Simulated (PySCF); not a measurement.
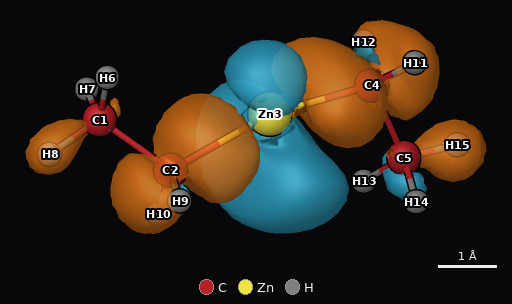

Figure 1: C4H10Zn, SMILES `CC[Zn]CC`. Unrelaxed difference density of S₃ less the ground state (TDA singlet states), ±0.015 e/Å³; light blue: gain, orange: loss.

Level of theory: ωB97X/def2-SVP (PySCF), at a geometry from GFN2-xTB. No frequency check shows the geometry to be a minimum. GFN2-xTB bond lengths at metals and heavier atoms can be off by up to 0.1 Å and shapes distorted, which carries into these values. Without diffuse functions Rydberg states are missing, so the states' numbers hold for this basis only.

Coordinates in Å:

```
C1      -3.0070    0.1279   -0.3488
C2      -1.8425   -0.7053    0.1879
Zn3      0.0159    0.2217    0.1451
C4       2.0375    0.6114   -0.0933
C5       2.7666   -0.7288   -0.2020
H6      -3.1719    1.0149    0.2601
H7      -2.8281    0.4477   -1.3741
H8      -3.9297   -0.4575   -0.3403
H9      -2.0881   -1.0281    1.2013
H10     -1.7654   -1.6165   -0.4112
H11      2.4646    1.1764    0.7353
H12      2.2338    1.1910   -0.9962
H13      2.3975   -1.3155   -1.0435
H14      2.6449   -1.3208    0.7050
H15      3.8373   -0.5731   -0.3535
```

How does the charge move on excitation?

Answer. 0.73 e is displaced in all, of which about 0.4 e passes between atoms: C4 (0.21 e) and C2 (0.16 e) lose electrons and Zn3 (0.27 e) and H13 (0.06 e) gain them. The state: 6.83 eV (181 nm), f = 0.174 (bright), ligand-to-metal charge transfer; the leading pair carries 96 %; hole on C4 (30 %), C2 (23 %) and Zn3 (20 %), electron on Zn3 (46 %), C4 (8 %) and C2 and C5 (7 % each); their centroids lie 0.5 Å apart.

The PySCF run behind this (15 atoms in its input) took 19 min of wall time on one thread of Arm Neoverse N1. The host was shared, so the time is rough.
